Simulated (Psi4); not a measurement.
## Run report: C₂H₅Al, single-point calculation

The run: single-point calculation of C₂H₅Al, SMILES C=[CH][AlH2]. Method and program: SCS-MP2/aug-cc-pVDZ, RHF (Psi4 1.11).

The geometry was optimised with BLYP/STO-3G.

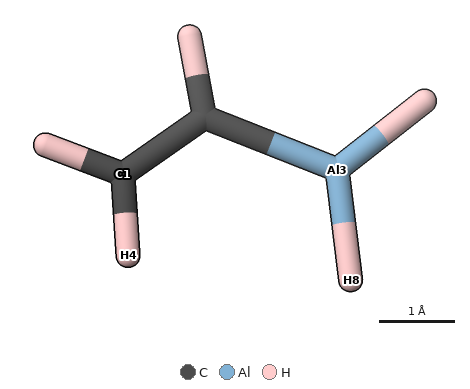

Fig. 1: The structure as given in the input (stick view, seen at a tilt; atoms are numbered from 1 in the order of the input). Sticks mark near contacts. Bond lengths as drawn: Al–C 1.91 Å, Al–H 1.51 Å, C–C 1.35 Å and C–H 1.11 Å.

## The input (input.in)
```
memory 1600 mb

molecule mol {
  0 1
  C
  C 1 1.354797
  Al 2 1.91262 1 123.03261
  H 1 1.108396 2 122.16959 3 0.03003
  H 1 1.108771 4 114.00107 2 -179.99403
  H 2 1.11112 1 115.42051 4 -179.99393
  H 3 1.511636 2 119.86161 6 -0.08948
  H 3 1.511194 7 122.05533 2 179.97769
  units angstrom
  symmetry c1
}

set {
  freeze_core true
}

e, wfn = energy("scs-mp2/aug-cc-pVDZ", return_wfn=True)
```

Hardware: 1 thread of AMD EPYC (Zen 3), 64 GiB of memory available, shared host.

Launched with:
```bash
psi4 -n 1 input.in input.out
```

## Output
```
Psi4 1.11 release

   => Loading Basis Set <=

    Name: AUG-CC-PVDZ
    Role: ORBITAL
    Keyword: BASIS

         ---------------------------------------------------------
                                   SCF
                              RHF Reference
                        1 Threads,   1525 MiB Core
         ---------------------------------------------------------

  ==> Geometry <==

    Molecular point group: c1
    Full point group: C1

    Geometry (in Angstrom), charge = 0, multiplicity = 1:

       Center              X                  Y                   Z               Mass
    ------------   -----------------  -----------------  -----------------  -----------------
         C           -0.000013655511     0.834534348506    -1.556390289560    12.000000000000
         C           -0.000013655511     0.834534348506    -0.201593289560    12.000000000000
         AL          -0.000013655511    -0.768930614992     0.841007005489    26.981538530000
         H           -0.000505403071    -0.103695994884    -2.146530335433     1.007825032230
         H            0.000363549546     1.755589781602    -2.173666465450     1.007825032230
         H            0.000406007081     1.838077500544     0.275364381811     1.007825032230
         H            0.002614656106    -0.685314180251     2.350326315746     1.007825032230
         H           -0.002188036028    -2.092126034455     0.111036828278     1.007825032230

  Running in c1 symmetry.

  Rotational constants: A =      1.32949  B =      0.17727  C =      0.15641 [cm^-1]
  Rotational constants: A =  39857.02449  B =   5314.42063  C =   4689.17973 [MHz]
  Nuclear repulsion =   84.196344080013276

  Charge       = 0
  Multiplicity = 1
  Electrons    = 30
  Nalpha       = 15
  Nbeta        = 15

  ==> Algorithm <==

  SCF Algorithm Type is PK.
  DIIS enabled.
  MOM disabled.
  Fractional occupation disabled.
  Guess Type is SAD.
  Energy threshold   = 1.00e-08
  Density threshold  = 1.00e-08
  Integral threshold = 1.00e-12

  ==> Primary Basis <==

  Basis Set: AUG-CC-PVDZ
    Blend: AUG-CC-PVDZ
    Number of shells: 54
    Number of basis functions: 118
    Number of Cartesian functions: 124
    Spherical Harmonics?: true
    Max angular momentum: 2

  ==> Integral Setup <==

  Using in-core PK algorithm.
   Calculation information:
      Number of atoms:                   8
      Number of AO shells:              54
      Number of primitives:            138
      Number of atomic orbitals:       124
      Number of basis functions:       118

      Integral cutoff                 1.00e-12
      Number of threads:                 1

  Performing in-core PK
  Using 49301462 doubles for integral storage.
  We computed 1098853 shell quartets total.
  Whereas there are 1103355 unique shell quartets.

  ==> DiskJK: Disk-Based J/K Matrices <==

    J tasked:                  Yes
    K tasked:                  Yes
    wK tasked:                  No
    Memory [MiB]:             1144
    Schwarz Cutoff:          1E-12

  Minimum eigenvalue in the overlap matrix is 4.5769427226E-05.
  Reciprocal condition number of the overlap matrix is 4.5225662334E-06.
    Using symmetric orthogonalization.

  ==> Pre-Iterations <==

  SCF Guess: Superposition of Atomic Densities via on-the-fly atomic UHF (no occupation information).

   -------------------------
    Irrep   Nso     Nmo
   -------------------------
     A        118     118
   -------------------------
    Total     118     118
   -------------------------

  ==> Iterations <==

                        Total Energy        Delta E     RMS |[F,P]|

   @RHF iter SAD:  -319.49592879326997   -3.19496e+02   0.00000e+00
   @RHF iter   1:  -320.42571174342936   -9.29783e-01   3.36514e-03 DIIS/ADIIS
   @RHF iter   2:  -320.50580839469370   -8.00967e-02   1.59669e-03 DIIS/ADIIS
   @RHF iter   3:  -320.52629263170405   -2.04842e-02   2.41682e-04 DIIS/ADIIS
   @RHF iter   4:  -320.52709452538818   -8.01894e-04   7.67372e-05 DIIS
   @RHF iter   5:  -320.52714612617461   -5.16008e-05   1.43397e-05 DIIS
   @RHF iter   6:  -320.52714954616272   -3.41999e-06   3.30373e-06 DIIS
   @RHF iter   7:  -320.52714974930359   -2.03141e-07   9.89361e-07 DIIS
   @RHF iter   8:  -320.52714977171399   -2.24104e-08   3.44208e-07 DIIS
   @RHF iter   9:  -320.52714977483134   -3.11735e-09   9.48677e-08 DIIS
   @RHF iter  10:  -320.52714977506452   -2.33172e-10   1.68740e-08 DIIS
   @RHF iter  11:  -320.52714977507242   -7.90124e-12   2.74242e-09 DIIS
  Energy and wave function converged.

  ==> Post-Iterations <==

    Orbital Energies [Eh]
    ---------------------

    Doubly Occupied:

       1A    -58.453223     2A    -11.258871     3A    -11.215967
       4A     -4.874215     5A     -3.188692     6A     -3.186510
       7A     -3.186440     8A     -1.020677     9A     -0.769459
      10A     -0.624832    11A     -0.576202    12A     -0.526674
      13A     -0.432216    14A     -0.417506    15A     -0.375633

    Virtual:

      16A      0.024175    17A      0.032188    18A      0.033128
      19A      0.038230    20A      0.058650    21A      0.061189
      22A      0.066509    23A      0.072881    24A      0.107734
      25A      0.114887    26A      0.116579    27A      0.135953
      28A      0.138452    29A      0.144058    30A      0.158683
      31A      0.168650    32A      0.169405    33A      0.181448
      34A      0.182995    35A      0.203349    36A      0.206345
      37A      0.229548    38A      0.237243    39A      0.254896
      40A      0.285090    41A      0.297138    42A      0.311995
      43A      0.340022    44A      0.359070    45A      0.368058
      46A      0.378828    47A      0.394892    48A      0.395616
      49A      0.419773    50A      0.427891    51A      0.429825
      52A      0.450318    53A      0.454351    54A      0.473708
      55A      0.483788    56A      0.494562    57A      0.524517
      58A      0.539598    59A      0.557341    60A      0.573602
      61A      0.586476    62A      0.597849    63A      0.609376
      64A      0.619471    65A      0.640718    66A      0.668034
      67A      0.679818    68A      0.686555    69A      0.720631
      70A      0.731699    71A      0.738075    72A      0.764149
      73A      0.799742    74A      0.813711    75A      0.850522
      76A      0.897267    77A      0.903902    78A      0.920056
      79A      0.920313    80A      0.984716    81A      1.034177
      82A      1.096245    83A      1.148651    84A      1.211169
      85A      1.259696    86A      1.323843    87A      1.377357
      88A      1.490174    89A      1.560699    90A      1.579460
      91A      1.587008    92A      1.687436    93A      1.745934
      94A      1.796950    95A      1.846608    96A      1.912937
      97A      1.917661    98A      1.935361    99A      1.966455
     100A      1.979958   101A      1.995089   102A      2.028708
     103A      2.042559   104A      2.109280   105A      2.115541
     106A      2.132957   107A      2.259700   108A      2.297018
     109A      2.311110   110A      2.353922   111A      2.378991
     112A      2.451226   113A      2.514086   114A      2.678143
     115A      2.782030   116A      2.811902   117A      3.132340
     118A      3.237141

    Final Occupation by Irrep:
              A
    DOCC [    15 ]
    NA   [    15 ]
    NB   [    15 ]

  @RHF Final Energy:  -320.52714977507242

   => Energetics <=

    Nuclear Repulsion Energy =             84.1963440800132759
    One-Electron Energy =                -609.2327490155444139
    Two-Electron Energy =                 204.5092551604587356
    Total Energy =                       -320.5271497750723597

Computation Completed

Properties will be evaluated at   0.000000,   0.000000,   0.000000 [a0]

Properties computed using the SCF density matrix

 Multipole Moments:

 ------------------------------------------------------------------------------------
     Multipole            Electronic (a.u.)      Nuclear  (a.u.)        Total (a.u.)
 ------------------------------------------------------------------------------------

 L = 1.  Multiply by 2.5417464519 to convert [e a0] to [Debye]
 Dipole X            :         -0.0009428            0.0006602           -0.0002825
 Dipole Y            :         -1.1881744            1.3810974            0.1929229
 Dipole Z            :          2.0648941           -2.2644204           -0.1995263
 Magnitude           :                                                    0.2775430

 ------------------------------------------------------------------------------------

	total time  =          9 seconds =       0.15 minutes
 MINTS: Wrapper to libmints.

   Calculation information:
      Number of threads:                 1
      Number of atoms:                   8
      Number of AO shells:              54
      Number of SO shells:              54
      Number of primitives:            138
      Number of atomic orbitals:       124
      Number of basis functions:       118

      Number of irreps:                  1
      Integral cutoff                 1.00e-12
      Number of functions per irrep: [ 118 ]

 OEINTS: Overlap, kinetic, potential, dipole, and quadrupole integrals
         stored in file 35.

      Computing two-electron integrals...done
      Computed 22256322 non-zero two-electron integrals.
        Stored in file 33.

  Module OCC Options:
  ----------------------------------------------------------------------------
  ACTIVE                        => (empty)
  BASIS_RELATIVISTIC            => (empty)
  BENCH                         => (empty)
  CACHELEVEL                    => (empty)
  CCL_ENERGY                    => (empty)
  CC_MAXITER                    => (empty)
  CC_TYPE                       => (empty)
  CEPA_OS_SCALE                 => (empty)
  CEPA_SOS_SCALE                => (empty)
  CEPA_SS_SCALE                 => (empty)
  CEPA_TYPE                     => (empty)
  CI_TYPE                       => (empty)
  CUBEPROP_BASIS_FUNCTIONS      => (empty)
  CUBEPROP_FILEPATH             => (empty)
  CUBEPROP_ISOCONTOUR_THRESHOLD => (empty)
  CUBEPROP_ORBITALS             => (empty)
  CUBEPROP_TASKS                => (empty)
  CUBIC_BASIS_TOLERANCE         => (empty)
  CUBIC_BLOCK_MAX_POINTS        => (empty)
  CUBIC_GRID_OVERAGE            => (empty)
  CUBIC_GRID_SPACING            => (empty)
  CUTOFF                        => (empty)
  DDX                           => (empty)
  DEBUG                         => (empty)
  DERTYPE                       => (empty)
  DF_BASIS_CC                   => (empty)
  DIE_IF_NOT_CONVERGED          => (empty)
  DIIS_MAX_VECS                 => (empty)
  DIIS_MIN_VECS                 => (empty)
  DKH_ORDER                     => (empty)
  DOCC                          => (empty)
  DO_DIIS                       => (empty)
  DO_LEVEL_SHIFT                => (empty)
  DO_SCS                        => (empty)
  DO_SOS                        => (empty)
  E3_SCALE                      => (empty)
  EA_POLES                      => (empty)
  EKT_EA                        => (empty)
  EKT_IP                        => (empty)
  EP_EA_POLES                   => (empty)
  EP_IP_POLES                   => (empty)
  EP_MAXITER                    => (empty)
  EXTERNAL_POTENTIAL_SYMMETRY   => (empty)
  E_CONVERGENCE                 => 1e-06           !
  FREEZE_CORE                   => TRUE            !
  FREEZE_CORE_POLICY            => (empty)
  FROZEN_DOCC                   => (empty)
  FROZEN_UOCC                   => (empty)
  INTEGRAL_PACKAGE              => (empty)
  IP_POLES                      => (empty)
  LEVEL_SHIFT                   => (empty)
  LITERAL_CFOUR                 => (empty)
  LS_THC_BASIS_TOLERANCE        => (empty)
  LS_THC_DF                     => (empty)
  LS_THC_PRUNING_SCHEME         => (empty)
  LS_THC_RADIAL_POINTS          => (empty)
  LS_THC_SPHERICAL_POINTS       => (empty)
  LS_THC_S_EPSILON              => (empty)
  LS_THC_WEIGHTS_TOLERANCE      => (empty)
  MAT_NUM_COLUMN_PRINT          => (empty)
  MAX_MOGRAD_CONVERGENCE        => (empty)
  MAX_RADIAL_MOMENT             => (empty)
  MBIS_D_CONVERGENCE            => (empty)
  MBIS_MAXITER                  => (empty)
  MBIS_PRUNING_SCHEME           => (empty)
  MBIS_RADIAL_POINTS            => (empty)
  MBIS_SPHERICAL_POINTS         => (empty)
  MOGRAD_DAMPING                => (empty)
  MOLDEN_WITH_VIRTUAL           => (empty)
  MO_MAXITER                    => (empty)
  MO_READ                       => (empty)
  MO_STEP_MAX                   => (empty)
  MO_WRITE                      => (empty)
  MP2_OS_SCALE                  => (empty)
  MP2_SOS_SCALE                 => (empty)
  MP2_SOS_SCALE2                => (empty)
  MP2_SS_SCALE                  => (empty)
  MP2_TYPE                      => (empty)
  MP_TYPE                       => (empty)
  NAT_ORBS                      => (empty)
  NUM_FROZEN_DOCC               => (empty)
  NUM_FROZEN_UOCC               => (empty)
  NUM_GPUS                      => (empty)
  OCC_ORBS_PRINT                => (empty)
  OEPROP                        => (empty)
  OPT_METHOD                    => (empty)
  ORBITAL_OPTIMIZER_PACKAGE     => (empty)
  ORB_OPT                       => FALSE           !
  ORB_RESP_SOLVER               => (empty)
  ORTH_TYPE                     => (empty)
  OS_SCALE                      => (empty)
  PARENT_SYMMETRY               => (empty)
  PCG_BETA_TYPE                 => (empty)
  PCG_CONVERGENCE               => (empty)
  PCG_MAXITER                   => (empty)
  PCM                           => (empty)
  PE                            => (empty)
  PRINT                         => (empty)
  PRINT_NOONS                   => (empty)
  PROPERTIES                    => (empty)
  PROPERTIES_ORIGIN             => (empty)
  PUREAM                        => (empty)
  QC_MODULE                     => (empty)
  RAS1                          => (empty)
  RAS2                          => (empty)
  RAS3                          => (empty)
  RAS4                          => (empty)
  RELATIVISTIC                  => (empty)
  RELAXED                       => (empty)
  REMP_A                        => (empty)
  RESTRICTED_DOCC               => (empty)
  RESTRICTED_UOCC               => (empty)
  RMS_MOGRAD_CONVERGENCE        => (empty)
  R_CONVERGENCE                 => (empty)
  SCF_TYPE                      => (empty)
  SCREENING                     => (empty)
  SCS_TYPE                      => (empty)
  SOCC                          => (empty)
  SOS_TYPE                      => (empty)
  SPIN_SCALE_TYPE               => SCS             !
  SS_SCALE                      => (empty)
  SYMMETRIZE                    => (empty)
  TPDM_ABCD_TYPE                => (empty)
  WFN                           => (empty)
  WFN_TYPE                      => OMP2            !
  WRITER_FILE_LABEL             => (empty)
  ZORA_BASIS_TOLERANCE          => (empty)
  ZORA_NR_DEBUG                 => (empty)
  ZORA_PRUNING_SCHEME           => (empty)
  ZORA_RADIAL_POINTS            => (empty)
  ZORA_SPHERICAL_POINTS         => (empty)

 ==============================================================================
 ==============================================================================
 ==============================================================================

                             MP2

 ==============================================================================
 ==============================================================================
 ==============================================================================

	MO spaces per irreps...

	IRREP   FC    OCC   VIR  FV
	==============================
	   A     7     8   103    0
	==============================

	Memory is   1600 MB
	Cost of iabc is    120 MB
	Cost of abcd is    856 MB
	Switching to the incore algorithm for iabc..
	Switching to the incore algorithm for abcd..

	Computing MP2 energy using SCF MOs (Canonical MP2)...
	==============================================================================
	Nuclear Repulsion Energy (a.u.)    :    84.19634408001328
	SCF Energy (a.u.)                  :  -320.52714977507242
	REF Energy (a.u.)                  :  -320.52714977507242
	Alpha-Alpha Contribution (a.u.)    :    -0.03608234008386
	Alpha-Beta Contribution (a.u.)     :    -0.27746920837295
	Beta-Beta Contribution (a.u.)      :    -0.03608234008386
	Scaled_SS Correlation Energy (a.u.):    -0.02405489338924
	Scaled_OS Correlation Energy (a.u.):    -0.33296305004754
	SCS-MP2 Total Energy (a.u.)        :  -320.88416771850916
	SOS-MP2 Total Energy (a.u.)        :  -320.86011282511993
	SCSN-MP2 Total Energy (a.u.)       :  -320.65415961216763
	SCS-MP2-VDW Total Energy (a.u.)    :  -320.91839270187370
	SOS-PI-MP2 Total Energy (a.u.)     :  -320.91560666679453
	MP2 Correlation Energy (a.u.)      :    -0.34963388854067
	MP2 Total Energy (a.u.)            :  -320.87678366361308
	==============================================================================

	total time  =          6 seconds =       0.10 minutes

    Psi4 run time: 0:00:23.95
```

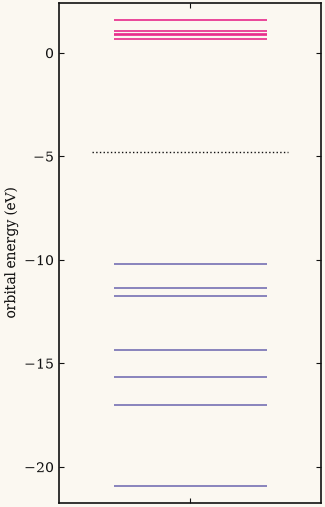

Fig. 2: Orbital energies near the frontier (SCF reference); the dotted line parts filled from empty levels, and levels within 0.02 eV of each other stand side by side. Highest filled −10.22 eV, lowest empty 0.66 eV, 10.88 eV apart.

## Key numbers

- outcome: converged
- total energy: −320.884168 hartree
- SCF energy: −320.527150 hartree
- MP2 energy: −320.876784 hartree
- correlation energy: −0.357018 hartree
- basis functions: 118
- HOMO of the SCF reference: −10.22 eV
- LUMO of the SCF reference: 0.66 eV
- wall time: 26 s
- peak memory: 0.96 GiB
